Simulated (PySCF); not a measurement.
**SiH (SMILES [SiH]): UB3LYP/def2-TZVPPD**

What is the vertical doublet–quartet gap of SiH at UB3LYP/def2-TZVPPD? Input form: a Python script.

The calculation is run with PySCF 2.14.0.

11 further runs of the same task are left out: 1 that didn't finish, 10 set aside as unsound or not needed. Runs told in other sessions of the task aren't counted.

**1. The structure to begin with**

The species is SiH (2 atoms), meant as a doublet with charge 0. SMILES: `[SiH]`. The shape is that of a GFN2-xTB optimisation.

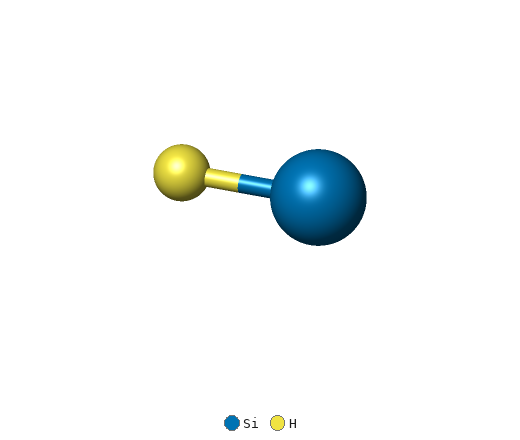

The structure, seen from a chosen angle (silicon blue, hydrogen yellow).

**2. The energy at UB3LYP/def2-TZVPPD**

Contents of mol.xyz:

```xyz
2

Si     0.000000     0.000000     0.000000
H      0.000000     0.000000     1.516560
```

Contents of run.py:

```python
# HSi
from pyscf import gto, dft

mol = gto.Mole()
mol.atom = 'mol.xyz'
mol.charge = 0
mol.spin = 1
mol.verbose = 3
mol.basis = 'def2-tzvppd'
mol.max_memory = 1860
mol.build()

calc0 = dft.UKS(mol)
calc0.xc = 'b3lyp'
calc0.grids.level = 5
calc0.conv_tol = 1e-10
calc0.kernel()
if not calc0.converged:
    calc0 = calc0.newton().run(calc0.mo_coeff, calc0.mo_occ)

e_final = calc0.e_tot
print('E = %.10f Eh' % e_final)
```

On the command line:

```console
$ OMP_NUM_THREADS=1 python run.py
```

Log:

```text
WARN: HOMO -0.129010486881286 >= LUMO -0.129010486881284

converged SCF energy = -290.013835480121  <S^2> = 0.75518904  2S+1 = 2.0051823
E = -290.0138354801 Eh
```

It took 4.8 s on 1 thread of Arm Neoverse V2, shared host; peak memory 0.31 GiB.

**3. The quartet**

Contents of run.py:

```python
from pyscf import gto, dft

mol = gto.M(
    atom='''
Si       0.000000       0.000000       0.000000
H        0.000000       0.000000       1.516560
''',
    max_memory=1860,
    spin=3,
    basis='def2-tzvppd',
    charge=0,
    verbose=3,
)

mf = dft.UKS(mol, xc='b3lyp')
mf.grids.level = 5
mf.conv_tol = 1e-10
mf.kernel()
if not mf.converged:
    mf = mf.newton().run(mf.mo_coeff, mf.mo_occ)

energy = mf.e_tot
print('E(%s) = %.9f' % ('B3LYP', energy))
```

On the command line:

```console
$ OMP_NUM_THREADS=1 python run.py
```

Log:

```text
WARN: HOMO -0.129010486881272 >= LUMO -0.263512771498618

WARN: HOMO -0.220905463289451 >= LUMO -0.225974666768868

converged SCF energy = -289.944526375898  <S^2> = 3.7514833  2S+1 = 4.0007416
E(B3LYP) = -289.944526376
```

Run time: 4.8 s. Hardware: 1 thread of Arm Neoverse V2, shared host; peak memory 0.31 GiB.

**4. What came out**

Level: UB3LYP/def2-TZVPPD.

```
                                        quantity          value
                           doublet: total energy  -290.01384 Eh
                          doublet: dipole moment         0.08 D
     doublet: HOMO energy (highest over α and β)       -5.21 eV
      doublet: LUMO energy (lowest over α and β)       -3.41 eV
                                   doublet: ⟨S²⟩          0.755
                           quartet: total energy  -289.94453 Eh
                          quartet: dipole moment         0.00 D
     quartet: HOMO energy (highest over α and β)       -5.53 eV
      quartet: LUMO energy (lowest over α and β)       -5.31 eV
                                   quartet: ⟨S²⟩          3.751
vertical energy of the quartet above the doublet       1.886 eV
```

At this shape the quartet lies 1.89 eV (182 kJ/mol) above the doublet.
